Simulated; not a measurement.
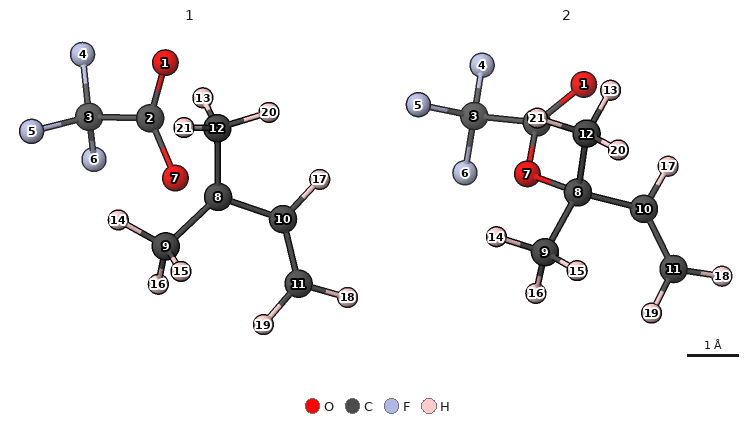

Two geometries of C7H9F3O2 (started from a transition state, displaced along its imaginary mode), drawn at one scale. One is the start of a relaxation, the other its converged end. The picture is a ball-and-stick view, seen from a free direction.

These are results of RKS PBE0-D4/def2-TZVP, not measurements. Settings: force threshold 0.005 eV/Å; at most 200 steps.

Question: Which of the two is the end point?

Answer: Structure 2 is the relaxed one. After 27 accepted moves (31 points after the start) the energy has fallen by 53.2 kcal/mol. The largest force component goes from 12 to 0.005 eV/Å. The line search rejected the trial steps at points 3, 12, 18, 22 of the run, counted from 0. The forces were under the threshold at step 27 (counted from 0), but the run went on from there. The largest move after the best rigid fit is that of H20, 1.11 Å. Largest moves by element: H 1.11 Å, O 1.04 Å, F 0.58 Å, C 0.52 Å. Among the contacts that change: O7–C8 1.961 → 1.478 Å, C12–H13 0.894 → 1.089 Å, C8–C10 1.449 → 1.504 Å, C8–C9 1.480 → 1.513 Å. New bonds form: O7–C8 (1.96 → 1.48 Å). Bond angles that change, for instance: O1–C2–C3 112.6° → 122.0°, C3–C2–O7 116.7° → 108.6°, C9–C8–C10 121.1° → 114.1°. Among other motions, groups turn about C8–C12 by about 60°. The run took about 30 s of wall time on a shared GPU.

Hardware used: one NVIDIA H100 GPU, with 11 threads (processor not recorded). The program was a development build.
